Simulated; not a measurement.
**Run report: GeSiNH₈ClO, geometry relaxation (part 1 of 2)**

- system: GeSiNH₈ClO
- method: RKS BLYP-D4/def2-SVP

The input holds or restrains some coordinates. It belongs to a series of runs on one base structure; here: pulled along the bonds that form and break, towards end A. Figures and captions count atoms from 1; the log counts them from 0 in places.

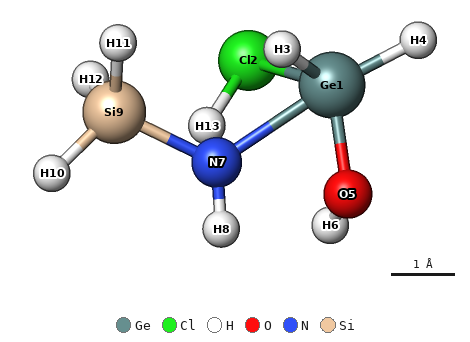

The structure as given in the input (ball-and-stick view, seen on its broad side; atoms are numbered from 1 in the order of the input). Sticks mark near contacts.

Input:
```yaml
crystal:
  periodic: [false, false, false]
  atoms:
    - { symbol: Ge, position_ang: [0.0, 0.0, 0.0] }
    - { symbol: Cl, position_ang: [0.0, 0.0, 2.57] }
    - { symbol: H, position_ang: [1.4616, 0.0, -0.5162] }
    - { symbol: H, position_ang: [-0.73, 1.2648, -0.5162] }
    - { symbol: O, position_ang: [-0.8337, -1.4443, -0.5894] }
    - { symbol: H, position_ang: [-1.2883, -1.91, 0.183] }
    - { symbol: "N", position_ang: [0.8223, -1.9293, 0.6969] }
    - { symbol: H, position_ang: [0.2865, -2.8274, 0.5237] }
    - { symbol: Si, position_ang: [2.4196, -1.9762, 1.5681] }
    - { symbol: H, position_ang: [2.9385, -3.3409, 1.5614] }
    - { symbol: H, position_ang: [3.3676, -1.0925, 0.8958] }
    - { symbol: H, position_ang: [2.2358, -1.5329, 2.947] }
    - { symbol: H, position_ang: [0.5722, -1.3425, 1.8686] }
basis:
  gaussian: { orbitals: def2-SVP }
hamiltonian:
  xc: blyp
  dispersion: d4
relax:
  f_tol: 0.15
  max_steps: 25
  restrain:
    - { distance: [0, 6], at: 3.11, k: 30.0 }
    - { distance: [12, 1], at: 2.57, k: 30.0 }
    - { distance: [0, 1], at: 2.22, k: 30.0 }
    - { distance: [12, 6], at: 1.06, k: 30.0 }
```

Run on 4 threads of Arm Neoverse V2, 24 GiB of memory available, shared host.

Launched with:
```bash
dft run input.yaml --threads 4 --pin off --max-ram 5120MiB --backend cpu --events-out ev --progress --plain --runs-dir out
```

Log:
```
The last accepted step is kept in [file] (removed where the run ends without a failure and the disk answers)
Engine: dft, aarch64-unknown-linux-gnu
Functional definition: BLYP
  parameter beta = 0.0042
  parameter a = 0.04918
  parameter b = 0.132
  parameter c = 0.2533
  parameter d = 0.349
  exchange = b88_x(beta = beta)
  correlation = lyp_c(a = a, b = b, c = c, d = d)
1521 factors; their error is unknown
mean field evaluation 1: about -80552.2227 eV, gradient 8.9e1 eV
mean field evaluation 2: about -80392.3329 eV, gradient 2.4e2 eV
mean field evaluation 4: about -80565.4438 eV, gradient 3.2e1 eV
mean field evaluation 8: about -80567.4554 eV, gradient 2.4e-1 eV
mean field evaluation 16: about -80567.3616 eV, gradient 1.3e-3 eV
mean field -80567.36161085 eV, -2960.7959286797 hartree, gradient 2.5e-5 eV, S^2 0.000000; 0 other end points of the search recorded, 0 dependent functions left out
the calculation of the forces begins
reference -80567.36199829 eV, -2960.7959429179 hartree; 43, 43 occupied and 93, 93 virtual orbitals, 1521 factors
relax step   1: F+E_penalty+E_count = -80568.13972827 eV  Δ(F+E_penalty+E_count) = +0.000e0 eV  max|allowed force component| = 4.878e0 eV/Å  E_restraint = 28.67605148 eV  max|allowed force component, restraints' pulls added| = 2.913e1 eV/Å  Δτ_max = 0.0000 Å  (30 SCF iters, accepted)
  distance Ge 0 - N 6 = 2.2100 Å
  distance H 12 - Cl 1 = 1.6192 Å
  distance Ge 0 - Cl 1 = 2.5700 Å
  distance H 12 - N 6 = 1.3341 Å
these checks for a lower state are left out or cut short: starts, cluster_reference, orbital_swaps, neighbouring_geometries, increment
1521 factors; their error is unknown
mean field -80568.49432454 eV, -2960.8375551400 hartree, gradient 1.3e-5 eV, S^2 0.000000; 0 other end points of the search recorded, 0 dependent functions left out
[... from here on the field's lines of each further geometry are left out, up to the last ...]
relax step   2: F+E_penalty+E_count = -80569.25039021 eV  Δ(F+E_penalty+E_count) = -1.111e0 eV  max|allowed force component| = 3.919e0 eV/Å  E_restraint = 12.85035122 eV  max|allowed force component, restraints' pulls added| = 1.912e1 eV/Å  Δτ_max = 0.1939 Å  (36 SCF iters, accepted)
relax step   3: F+E_penalty+E_count = -80569.64777530 eV  Δ(F+E_penalty+E_count) = -3.974e-1 eV  max|allowed force component| = 4.214e0 eV/Å  E_restraint = 3.76754167 eV  max|allowed force component, restraints' pulls added| = 9.191e0 eV/Å  Δτ_max = 0.1947 Å  (38 SCF iters, accepted)
relax step   4: F+E_penalty+E_count = -80570.27851219 eV  Δ(F+E_penalty+E_count) = -6.307e-1 eV  max|allowed force component| = 3.414e0 eV/Å  E_restraint = 0.44625047 eV  max|allowed force component, restraints' pulls added| = 3.381e0 eV/Å  Δτ_max = 0.1947 Å  (31 SCF iters, accepted)
relax step   5: F+E_penalty+E_count = -80571.19006786 eV  Δ(F+E_penalty+E_count) = -9.116e-1 eV  max|allowed force component| = 1.466e0 eV/Å  E_restraint = 0.01177645 eV  max|allowed force component, restraints' pulls added| = 1.054e0 eV/Å  Δτ_max = 0.1949 Å  (30 SCF iters, accepted)
relax step   6: F+E_penalty+E_count = -80571.63072810 eV  Δ(F+E_penalty+E_count) = -4.407e-1 eV  max|allowed force component| = 1.478e0 eV/Å  E_restraint = 0.00577971 eV  max|allowed force component, restraints' pulls added| = 1.439e0 eV/Å  Δτ_max = 0.1969 Å  (30 SCF iters, accepted)
relax step   7: F+E_penalty+E_count = -80571.73829625 eV  Δ(F+E_penalty+E_count) = -1.076e-1 eV  max|allowed force component| = 1.097e0 eV/Å  E_restraint = 0.00659509 eV  max|allowed force component, restraints' pulls added| = 9.890e-1 eV/Å  Δτ_max = 0.1997 Å  (30 SCF iters, accepted)
relax step   8: F+E_penalty+E_count = -80571.82770681 eV  Δ(F+E_penalty+E_count) = -8.941e-2 eV  max|allowed force component| = 6.076e-1 eV/Å  E_restraint = 0.00577049 eV  max|allowed force component, restraints' pulls added| = 2.081e-1 eV/Å  Δτ_max = 0.1999 Å  (29 SCF iters, accepted)
relax step   9: F+E_penalty+E_count = -80571.85092897 eV  Δ(F+E_penalty+E_count) = -2.322e-2 eV  max|allowed force component| = 5.490e-1 eV/Å  E_restraint = 0.00697648 eV  max|allowed force component, restraints' pulls added| = 2.757e-1 eV/Å  Δτ_max = 0.1998 Å  (29 SCF iters, accepted)
relax step  10: F+E_penalty+E_count = -80571.80853811 eV  Δ(F+E_penalty+E_count) = +4.239e-2 eV  max|allowed force component| = 1.905e0 eV/Å  E_restraint = 0.00813724 eV  max|allowed force component, restraints' pulls added| = 1.905e0 eV/Å  Δτ_max = 0.1967 Å  (35 SCF iters, rejected (line search))
relax step  11: F+E_penalty+E_count = -80571.86716688 eV  Δ(F+E_penalty+E_count) = -1.624e-2 eV  max|allowed force component| = 5.159e-1 eV/Å  E_restraint = 0.00731163 eV  max|allowed force component, restraints' pulls added| = 2.106e-1 eV/Å  Δτ_max = 0.0983 Å  (30 SCF iters, accepted)
relax step  12: F+E_penalty+E_count = -80571.87899166 eV  Δ(F+E_penalty+E_count) = -1.182e-2 eV  max|allowed force component| = 5.973e-1 eV/Å  E_restraint = 0.00742336 eV  max|allowed force component, restraints' pulls added| = 5.973e-1 eV/Å  Δτ_max = 0.0958 Å  (30 SCF iters, accepted)
relax step  13: F+E_penalty+E_count = -80571.88887430 eV  Δ(F+E_penalty+E_count) = -9.883e-3 eV  max|allowed force component| = 5.808e-1 eV/Å  E_restraint = 0.00757300 eV  max|allowed force component, restraints' pulls added| = 2.993e-1 eV/Å  Δτ_max = 0.1500 Å  (30 SCF iters, accepted)
relax step  14: F+E_penalty+E_count = -80571.91242841 eV  Δ(F+E_penalty+E_count) = -2.355e-2 eV  max|allowed force component| = 5.055e-1 eV/Å  E_restraint = 0.00790390 eV  max|allowed force component, restraints' pulls added| = 1.914e-1 eV/Å  Δτ_max = 0.2000 Å  (29 SCF iters, accepted)
relax step  15: F+E_penalty+E_count = -80571.92368099 eV  Δ(F+E_penalty+E_count) = -1.125e-2 eV  max|allowed force component| = 4.757e-1 eV/Å  E_restraint = 0.00713706 eV  max|allowed force component, restraints' pulls added| = 7.999e-2 eV/Å  Δτ_max = 0.1538 Å  (30 SCF iters, accepted)
relax step  16: F+E_penalty+E_count = -80571.91346667 eV  Δ(F+E_penalty+E_count) = +1.021e-2 eV  max|allowed force component| = 1.094e0 eV/Å  E_restraint = 0.00922171 eV  max|allowed force component, restraints' pulls added| = 1.094e0 eV/Å  Δτ_max = 0.1916 Å  (30 SCF iters, rejected (line search))
relax step  17: F+E_penalty+E_count = -80571.92901294 eV  Δ(F+E_penalty+E_count) = -5.332e-3 eV  max|allowed force component| = 4.859e-1 eV/Å  E_restraint = 0.00685381 eV  max|allowed force component, restraints' pulls added| = 2.902e-1 eV/Å  Δτ_max = 0.0932 Å  (29 SCF iters, accepted)
relax step  18: F+E_penalty+E_count = -80571.93313248 eV  Δ(F+E_penalty+E_count) = -4.120e-3 eV  max|allowed force component| = 5.223e-1 eV/Å  E_restraint = 0.00830789 eV  max|allowed force component, restraints' pulls added| = 2.735e-1 eV/Å  Δτ_max = 0.0965 Å  (29 SCF iters, accepted)
the calculation of the forces begins
reference -80571.28961587 eV, -2960.9402802016 hartree; 43, 43 occupied and 93, 93 virtual orbitals, 1521 factors
relax step  19: F+E_penalty+E_count = -80571.93590242 eV  Δ(F+E_penalty+E_count) = -2.770e-3 eV  max|allowed force component| = 4.988e-1 eV/Å  E_restraint = 0.00674519 eV  max|allowed force component, restraints' pulls added| = 5.008e-2 eV/Å  Δτ_max = 0.0382 Å  (30 SCF iters, accepted)
  distance Ge 0 - N 6 = 3.1104 Å
  distance H 12 - Cl 1 = 2.5735 Å
  distance Ge 0 - Cl 1 = 2.2199 Å
  distance H 12 - N 6 = 1.0391 Å
1521 factors; their error is unknown
mean field evaluation 160: about -80571.3856 eV, gradient 1.6e-1 eV
```

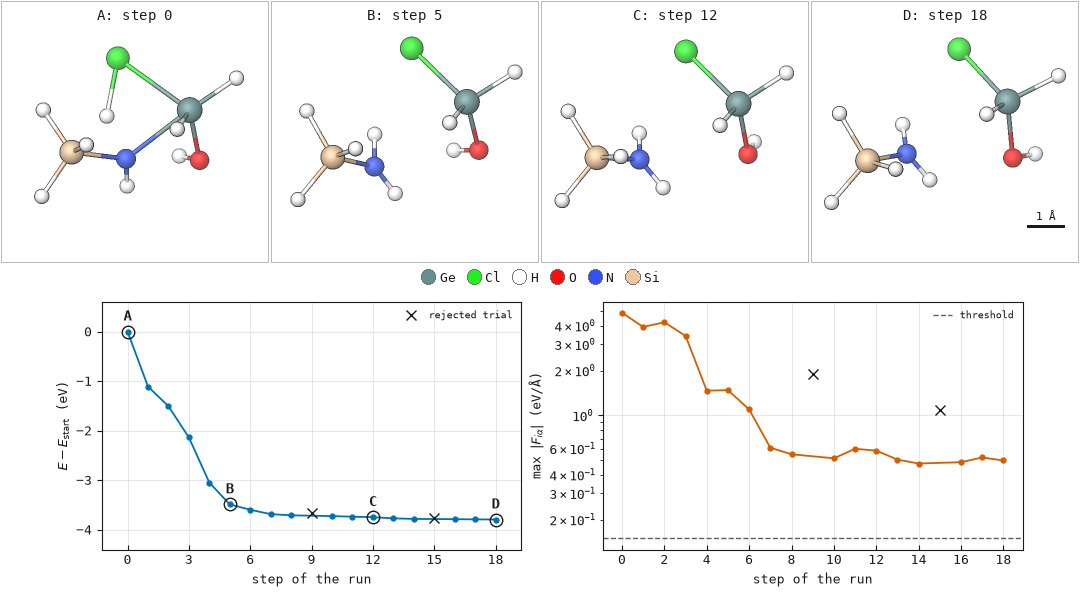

Frames of the restrained relaxation (ball-and-stick view, seen at a tilt) above the curves, on which the letters mark them (the first geometry is step 0 here and step 1 in the log).

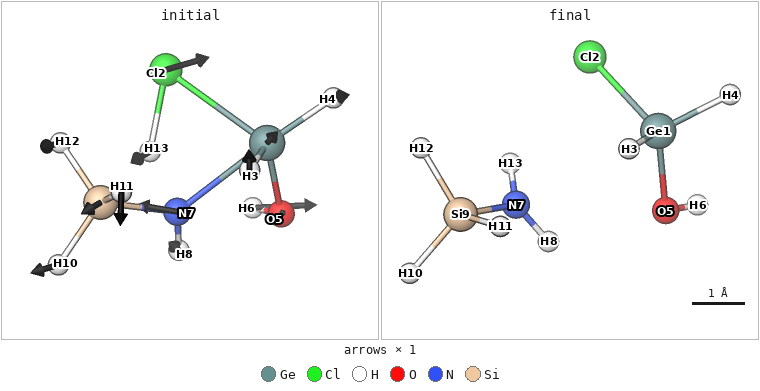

Before (left) and after (right) the restrained relaxation, at one scale (ball-and-stick view, seen at a tilt). The black arrows give the displacements, at true length. After 18 geometry steps the energy has fallen by 3.796 eV. Largest force component: 4.9 eV/Å at the start, 0.5 eV/Å at the end. The line search rejected the trial steps at points 9, 15 (counted from 0) and went back. The atom that moves furthest after the best rigid fit is H6 (1.26 Å). Largest moves by element: H 1.26 Å, Cl 0.95 Å, N 0.82 Å, Si 0.49 Å, Ge 0.36 Å, O 0.11 Å. Among the contacts that change: Cl2–H13 1.619 → 2.573 Å, Ge1–N7 2.210 → 3.110 Å, Ge1–Cl2 2.570 → 2.220 Å, N7–H13 1.334 → 1.039 Å. New bonds form: N7–H13 (1.33 → 1.04 Å). Bonds break: Ge1–N7 (2.21 → 3.11 Å). Among the angles that change: H8–N7–Si9 120.0° → 126.3°, H3–Ge1–H4 109.5° → 115.0°, N7–Si9–H10 109.5° → 115.0°. (Atoms are counted from 1 in the order of the input.)

```
mean field -80571.28918655 eV, -2960.9402644243 hartree, gradient 1.9e-5 eV, S^2 0.000000; 1 other end points of the search recorded, 0 dependent functions left out
the calculation of the forces begins
reference -80571.28961587 eV, -2960.9402802016 hartree; 43, 43 occupied and 93, 93 virtual orbitals, 1521 factors
Total energy: -80571.93633175 eV, -2960.9640465717 hartree
Atom 0 at    -0.281602     0.236997     0.059425 Å, force     0.013500    -0.027741     0.015278 eV/Å
Atom 1 at    -0.770773     0.373008     2.220521 Å, force    -0.038118     0.064122    -0.045664 eV/Å
Atom 2 at     1.239515     0.285286    -0.166066 Å, force    -0.038545     0.016170     0.007103 eV/Å
Atom 3 at    -1.081297     1.409548    -0.584141 Å, force     0.000850    -0.012477     0.007608 eV/Å
Atom 4 at    -0.898647    -1.319758    -0.624811 Å, force    -0.021832     0.029787     0.006866 eV/Å
Atom 5 at    -1.864710    -1.274342    -0.776327 Å, force     0.048718     0.006217     0.011068 eV/Å
Atom 6 at     1.083380    -2.215833     1.399273 Å, force    -0.359029     0.198839     0.486130 eV/Å
Atom 7 at     0.564597    -2.670878     0.643844 Å, force     0.027997     0.022952     0.033002 eV/Å
Atom 8 at     2.806753    -2.273317     1.648279 Å, force    -0.050075     0.023061    -0.005301 eV/Å
Atom 9 at     3.385939    -3.660443     1.770758 Å, force    -0.002433     0.005865     0.003011 eV/Å
Atom 10 at     3.551436    -1.600984     0.521745 Å, force    -0.022225    -0.025431     0.017170 eV/Å
Atom 11 at     3.069897    -1.527645     2.925164 Å, force     0.002613    -0.019241    -0.037498 eV/Å
Atom 12 at     0.447612    -1.892839     2.155035 Å, force     0.438578    -0.282123    -0.498774 eV/Å
Dipole moment:    -0.355196     0.087135    -0.329595 e Å
```

Trajectory as extended XYZ (Å, eV, eV/Å), 17 of the 19 frames kept, from step=1 to step=19:
```
13
Properties=species:S:1:pos:R:3:forces:R:3 step=1 energy=-80568.13973
Ge    0.0000    0.0000    0.0000    1.2961  -0.6882   0.1188
Cl    0.0000    0.0000    2.5700   -0.6651   1.5162  -0.3317
H     1.4616    0.0000   -0.5162    0.0140   0.7428  -0.1166
H    -0.7300    1.2648   -0.5162   -0.4169   0.3231   0.4714
O    -0.8337   -1.4443   -0.5894   -4.3915  -0.2106  -1.3257
H    -1.2883   -1.9100    0.1830    0.4981   0.8297  -1.3182
N     0.8223   -1.9293    0.6969    2.6062  -0.5523   4.8783
H     0.2865   -2.8274    0.5237    1.0340   0.9791   0.5011
Si    2.4196   -1.9762    1.5681   -0.1391  -1.0211  -1.0616
H     2.9385   -3.3409    1.5614    0.4182  -0.7178   0.0427
H     3.3676   -1.0925    0.8958    0.4464   0.5184  -0.3094
H     2.2358   -1.5329    2.9470    0.1742   0.1472   0.7077
H     0.5722   -1.3425    1.8686   -0.8747  -1.8664  -2.2568
13
Properties=species:S:1:pos:R:3:forces:R:3 step=2 energy=-80569.25039
Ge   -0.0543    0.1124    0.0291    1.8876  -2.7059   0.5611
Cl   -0.0677    0.1579    2.5380   -0.3604   0.7698  -1.3944
H     1.4514    0.0117   -0.5133   -0.7088   0.6312   0.3532
H    -0.7439    1.2847   -0.5163   -1.0994   1.4856  -0.1999
O    -0.8601   -1.4149   -0.5918   -2.2858   0.8090  -0.0605
H    -1.2854   -1.9029    0.1721    0.2783   0.7350  -0.9491
N     0.8937   -2.0632    0.7864    1.0336   1.7937   3.9190
H     0.2916   -2.8476    0.5313    0.4622  -0.1721   0.3650
Si    2.4488   -1.9933    1.5763    0.7506  -1.1863  -0.5066
H     2.9467   -3.3528    1.5629    0.8367  -0.8948   0.1722
H     3.3723   -1.0872    0.8921    0.4025   0.4627  -0.3215
H     2.2390   -1.5322    2.9536    0.1673   0.1739   0.5374
H     0.6201   -1.5037    1.7722   -1.3644  -1.9019  -2.4759
13
Properties=species:S:1:pos:R:3:forces:R:3 step=3 energy=-80569.64778
Ge   -0.0989    0.2215    0.0730    2.3346  -4.2135   0.6111
Cl   -0.1295    0.3133    2.4676   -0.1956   0.3121  -1.5372
H     1.4319    0.0207   -0.5010   -1.0831   0.6702   0.6371
H    -0.7689    1.3212   -0.5267   -1.5698   2.2713  -0.7750
O    -0.8709   -1.3865   -0.5803   -1.0886   1.5212   0.4293
H    -1.2846   -1.8930    0.1642    0.0688   0.5808  -0.5249
N     0.9604   -2.1849    0.8663   -0.0638   0.9096   1.0343
H     0.2957   -2.8655    0.5341    0.3612  -0.4661  -0.1113
Si    2.4779   -2.0150    1.5798    1.7664  -0.9796   0.0076
H     2.9666   -3.3691    1.5673    1.2265  -1.0067   0.2733
H     3.3775   -1.0810    0.8870    0.3848   0.3759  -0.2777
H     2.2421   -1.5300    2.9582    0.1686   0.1499   0.3174
H     0.6526   -1.6829    1.7033   -2.3100  -0.1250  -0.0840
```

Run time: the BLYP-D4/def2-SVP relaxation behind this (13 atoms in its input) took 34 s (wall time) on 4 threads of Arm Neoverse V2. The machine was shared, and the program was a development build.
